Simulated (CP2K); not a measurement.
**ZrH4 (SMILES [H][Zr]([H])([H])[H]) at IPEA1-xTB**

What is the energy change on altering one bond length of ZrH4 at IPEA1-xTB? 

The results are computed with CP2K 2026.2.

4 further runs of the same task are left out: 1 that didn't finish, 3 set aside as unsound or not needed.

### 1 Starting point

ZrH4: 5 atoms, total charge 0, spin state singlet. SMILES: `[H][Zr]([H])([H])[H]`. The shape comes from GFN2-xTB, which is rough for such elements, and wasn't checked as a minimum.

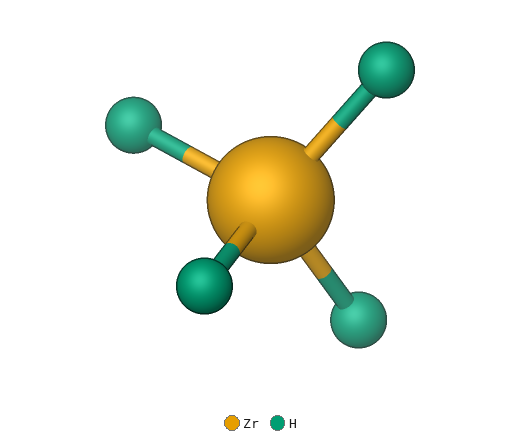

The structure, seen from a chosen angle (zirconium amber, hydrogen teal).

### 2 Energy and gradient at IPEA1-xTB

File gas.inp:

```
&FORCE_EVAL
  METHOD QUICKSTEP
  &DFT
    CHARGE 0
    MULTIPLICITY 1
    &QS
      METHOD XTB
      EPS_DEFAULT 1.0E-10
      &XTB
        GFN_TYPE TBLITE
        &TBLITE
          METHOD IPEA1
        &END TBLITE
        CHECK_ATOMIC_CHARGES F
      &END XTB
    &END QS
    ! no periodic images
    &POISSON
      PERIODIC NONE
      POISSON_SOLVER ANALYTIC
    &END POISSON
    &SCF
      SCF_GUESS ATOMIC
      EPS_SCF 1.0E-06
      MAX_SCF 150
      ADDED_MOS 8
      &DIAGONALIZATION
        ALGORITHM STANDARD
      &END DIAGONALIZATION
      &MIXING
        METHOD DIRECT_P_MIXING
        ALPHA 0.4
      &END MIXING
      &SMEAR ON
        METHOD FERMI_DIRAC
        ELECTRONIC_TEMPERATURE [K] 300
      &END SMEAR
    &END SCF
    ! extra output
    &PRINT
      &MOMENTS
        PERIODIC F
        REFERENCE COM
        MAX_MOMENT 1
      &END MOMENTS
      &MO ON
        ENERGIES T
        OCCUPATION_NUMBERS T
        NDIGITS 6
        &EACH
          QS_SCF 0
        &END EACH
        ADD_LAST NUMERIC
      &END MO
      &HIRSHFELD OFF
      &END HIRSHFELD
    &END PRINT
  &END DFT
  &SUBSYS
    ! vacuum box
    &CELL
      ABC [angstrom] 10.7 11.1 10.6
      PERIODIC NONE
    &END CELL
    &COORD
      Zr     0.000680     0.003910     0.000810
      H      0.010660    -0.019090     1.918700
      H      1.804530     0.009360    -0.650970
      H     -0.916040     1.568130    -0.622590
      H     -0.899830    -1.562310    -0.645950
    &END COORD
    &TOPOLOGY
      &CENTER_COORDINATES
      &END CENTER_COORDINATES
    &END TOPOLOGY
  &END SUBSYS
  &PRINT
    &FORCES ON
    &END FORCES
  &END PRINT
&END FORCE_EVAL

&GLOBAL
  PROJECT gas
  RUN_TYPE ENERGY_FORCE
  PRINT_LEVEL MEDIUM
&END GLOBAL
```

Command:

```sh
$ OMP_NUM_THREADS=1 cp2k.psmp -i gas.inp -o gas.out
```

The log of the run:

```text
CP2K| version string:                                       CP2K version 2026.2
[...]
 GLOBAL| Method name                                                        CP2K
[...]
 GLOBAL| Run type                                                   ENERGY_FORCE
[...]
                             - Atoms:                                          5
[...]
                             - Spherical basis functions:                     17
[...]
 Number of electrons:                                                          8
[...]
  *** SCF run converged in     9 steps ***
[...]
  Fermi energy:                                                -0.31527790655940
[...]
 TB_DIPOLE| Moment [Debye]          0.00282167       0.01635192       0.00333908
 TB_DIPOLE| Derivative [a.u.]       0.00000000       0.00000000       0.00000000
[...]
 ENERGY| Total FORCE_EVAL ( QS ) energy [hartree]             -3.700101455768427
 FORCES| Atomic forces [hartree/bohr]
 FORCES|   Atom     x               y               z               |f|
 FORCES|      1 -3.86161466E-05 -3.64259145E-04 -3.62837503E-05   3.68092980E-04
 FORCES|      2  1.11883713E-05  9.93647990E-05 -1.40014432E-03   1.40371032E-03
 FORCES|      3 -1.29401979E-03  7.87431024E-05  4.95706117E-04   1.38795254E-03
 FORCES|      4  6.60926042E-04 -1.02409730E-03  4.57891576E-04   1.30202274E-03
 FORCES|      5  6.60521527E-04  1.21024854E-03  4.82830378E-04   1.46086118E-03
 FORCES| Sum    -1.87566976E-17 -2.97071395E-17 -8.45677695E-18
 FORCES| Total atomic force                                       3.61364763E-17
[...]
```

Wall time 0.91 s (1 thread of Intel Xeon Platinum 8488C (Sapphire Rapids), shared host); peak memory 0.19 GiB.

### 3 The distorted shape

File run.inp:

```
&GLOBAL
    PROJECT_NAME run
    RUN_TYPE ENERGY_FORCE
    PRINT_LEVEL MEDIUM
&END GLOBAL

&FORCE_EVAL
    METHOD QUICKSTEP
    &DFT
        CHARGE 0
        MULTIPLICITY 1
        &QS
            METHOD XTB
            EPS_DEFAULT 1.0E-10
            &XTB
                GFN_TYPE TBLITE
                &TBLITE
                    METHOD IPEA1
                &END TBLITE
                CHECK_ATOMIC_CHARGES F
            &END XTB
        &END QS
        &POISSON
            PERIODIC NONE
            POISSON_SOLVER ANALYTIC
        &END POISSON
        &SCF
            SCF_GUESS ATOMIC
            EPS_SCF 1.0E-06
            MAX_SCF 150
            ADDED_MOS 8
            &DIAGONALIZATION
                ALGORITHM STANDARD
            &END DIAGONALIZATION
            &MIXING
                METHOD DIRECT_P_MIXING
                ALPHA 0.4
            &END MIXING
            &SMEAR ON
                METHOD FERMI_DIRAC
                ELECTRONIC_TEMPERATURE [K] 300
            &END SMEAR
        &END SCF
        &PRINT
            &MOMENTS
                PERIODIC F
                REFERENCE COM
                MAX_MOMENT 1
            &END MOMENTS
            &MO ON
                ENERGIES T
                OCCUPATION_NUMBERS T
                NDIGITS 6
                &EACH
                    QS_SCF 0
                &END EACH
                ADD_LAST NUMERIC
            &END MO
            &HIRSHFELD OFF
            &END HIRSHFELD
        &END PRINT
    &END DFT
    &SUBSYS
        &CELL
            ABC [angstrom] 10.7 11.1 11.2
            PERIODIC NONE
        &END CELL
        &COORD
            Zr    -0.002813     0.011960    -0.670479
            H      0.010660    -0.019090     1.918700
            H      1.801037     0.017410    -1.322259
            H     -0.919533     1.576180    -1.293879
            H     -0.903323    -1.554260    -1.317239
        &END COORD
        &TOPOLOGY
            &CENTER_COORDINATES
            &END CENTER_COORDINATES
        &END TOPOLOGY
    &END SUBSYS
    &PRINT
        &FORCES ON
        &END FORCES
    &END PRINT
&END FORCE_EVAL
```

Command:

```sh
$ OMP_NUM_THREADS=1 cp2k.psmp -i run.inp -o run.out
```

The log of the run:

```text
CP2K| version string:                                       CP2K version 2026.2
[...]
 GLOBAL| Method name                                                        CP2K
[...]
 GLOBAL| Run type                                                   ENERGY_FORCE
[...]
                             - Atoms:                                          5
[...]
                             - Spherical basis functions:                     17
[...]
 Number of electrons:                                                          8
[...]
  *** SCF run converged in     9 steps ***
[...]
  Fermi energy:                                                -0.32185672639735
[...]
 TB_DIPOLE| Moment [Debye]         -0.00166126       0.02710379      -0.87064000
 TB_DIPOLE| Derivative [a.u.]       0.00000000       0.00000000       0.00000000
[...]
 ENERGY| Total FORCE_EVAL ( QS ) energy [hartree]             -3.656145272688107
 FORCES| Atomic forces [hartree/bohr]
 FORCES|   Atom     x               y               z               |f|
 FORCES|      1  2.14160146E-04 -9.31788253E-04  4.81825279E-02   4.81920127E-02
 FORCES|      2 -2.67284541E-04  7.17741702E-04 -5.42559098E-02   5.42613153E-02
 FORCES|      3 -1.05356137E-03  5.68546093E-05  2.04282054E-03   2.29920416E-03
 FORCES|      4  5.47860307E-04 -8.39809109E-04  2.01792337E-03   2.25331866E-03
 FORCES|      5  5.58825461E-04  9.97001050E-04  2.01263796E-03   2.31452123E-03
 FORCES| Sum    -4.22838847E-18 -3.68628739E-18  0.00000000E+00
 FORCES| Total atomic force                                       5.60963312E-18
[...]
```

Run time: 1 s. Hardware: 1 thread of Intel Xeon Platinum 8488C (Sapphire Rapids), shared host; peak memory 0.19 GiB.

### 4 Outcome

Level: IPEA1-xTB.

| quantity | value |
| --- | --- |
| first shape: total energy | -3.70010 Eh |
| first shape: dipole moment (from atomic charges alone) | 0.02 D |
| first shape: HOMO energy | -11.76 eV |
| first shape: LUMO energy | -7.65 eV |
| first shape: HOMO–LUMO gap | 4.12 eV |
| first shape: largest force on an atom | 0.075 eV/Å |
| distorted shape: total energy | -3.65615 Eh |
| distorted shape: dipole moment (from atomic charges alone) | 0.87 D |
| distorted shape: HOMO energy | -11.39 eV |
| distorted shape: LUMO energy | -7.82 eV |
| distorted shape: HOMO–LUMO gap | 3.56 eV |
| distorted shape: largest force on an atom | 2.790 eV/Å |
| energy change with the Zr1–H2 bond stretched from 1.918 to 2.589 Å | 1.196 eV |

What this shows: With the Zr1–H2 bond stretched from 1.918 to 2.589 Å the energy rises by 1.20 eV (28 kcal/mol). The first shape isn't relaxed at this level, so the change isn't measured from a minimum. The dipole (distorted shape) comes from point charges on the atoms alone, without atomic dipoles, so it is partial.
